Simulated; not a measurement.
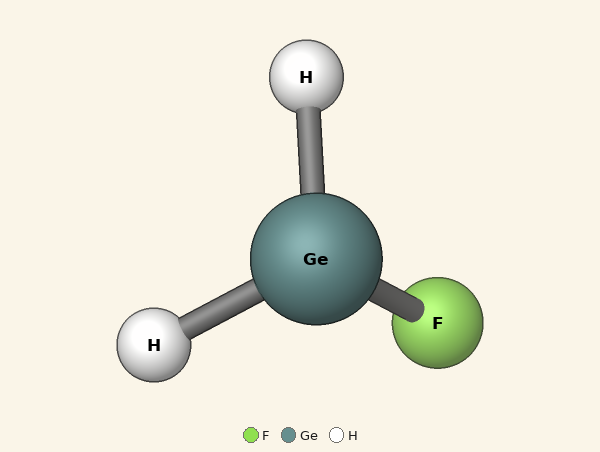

Source: calculation with the program.

Ball-and-stick drawing of a structure. Every bond is drawn as one stick, whatever its order.

State: neutral, doublet. Geometry: atoms displaced at random (about 0.03 Å) from a stationary point of GFN2-xTB.

Q: Which formula does it have?

A: FGeH₂, 4 atoms: 1 fluorine, 1 germanium and 2 hydrogen.

Q: What is its SMILES?

A: [F][GeH2]

Timing: the CCSD(T)/def2-TZVPP run behind this (4 atoms in its input) took 70 s of wall time on 4 threads (processor not recorded). The program was a development build.
